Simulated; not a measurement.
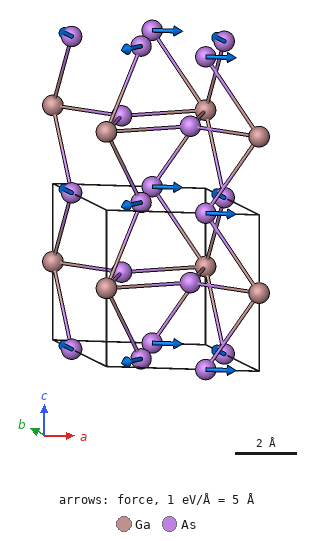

Starting geometry of crystalline GaAs5 (a generated structure, set up in P-62m) (coarse preliminary run) with the computed forces as blue arrows. The picture is a ball-and-stick view of the cell of the calculation, repeated 1 × 1 × 2 with one cell outlined, seen slightly off an axis.

Method: DFT PBE, scalar-relativistic, plane waves, PAW.

The input:
```yaml
crystal:
  lattice:
    - [5.0850895804, 0.0, 0.0]
    - [-2.5425447902, 4.4038167572, 0.0]
    - [0.0, 0.0, 5.223626564]
  atoms:
    - { symbol: Ga, position: [0.0, 0.0, 0.5] }
    - { symbol: As, position: [0.0, 0.6506044834, 0.0] }
    - { symbol: As, position: [0.3333333333, 0.6666666667, 0.5] }
    - { symbol: As, position: [0.6506044834, 0.0, 0.0] }
    - { symbol: As, position: [0.6666666667, 0.3333333333, 0.5] }
    - { symbol: As, position: [0.3493955166, 0.3493955166, 0.0] }
basis:
  ecutwfc: 420
kpoints:
  mp_grid: { grid: [6, 6, 4] }
hamiltonian:
  xc: pbe
scf:
  occupations: { method: gaussian, width: 0.1 }
  lower_state_search: "off"
output:
  forces: true
  stress: true
  eigenvalues: true
relax:
  adjacent_minimum: "off"
  f_tol: 0.04
  max_steps: 70
  cell: { stress_tol: 0.4 }
```

Command:
```bash
dft run input.yaml --threads 1 --pin off --max-ram 2560MiB --backend cpu --events-out ev --progress --plain --runs-dir out
```

> What follows when this structure is relaxed?

It isn't relaxed: the largest force vector, on As atoms, is 0.21 eV/Å. The atoms end up moving mostly along the starting forces (cosine between the two patterns 1.00). The energy falls by 21.0 meV per atom in 6 accepted moves (9 points after the start). Largest force component: 0.21 eV/Å at the start, 0.0011 eV/Å at the end. The pressure goes from 0.26 to 0.11 GPa. The line search rejected the trial steps at points 4, 7 of the run, counted from 0. At 1 point the geometry stayed and the basis and grid were re-selected for the new cell (energy shift of 0.2 meV per atom at most each time). The largest moves relative to the cell, 0.33 Å, are those of As2, As4 and As6. As4 goes along +a. Ga stays in place. The drawn cell changes as follows: a = b 5.085 → 5.157 Å (+1.4 %), c 5.224 → 5.283 Å (+1.1 %); the volume changes by +4.0 %. Among the contacts that change: As2–As4 3.077 → 2.545 Å, As2–As4 (another image) 2.868 → 3.215 Å, Ga1–As2 3.159 → 3.023 Å, Ga1–As3 2.936 → 2.977 Å. The space group stays P-62m (No. 189). Cost: 2.2 min on 1 thread of Intel(R) Xeon(R) Platinum 8259CL CPU @ 2.50GHz (Skylake/Cascade Lake), with other jobs on the host, peak memory 0.47 GiB.
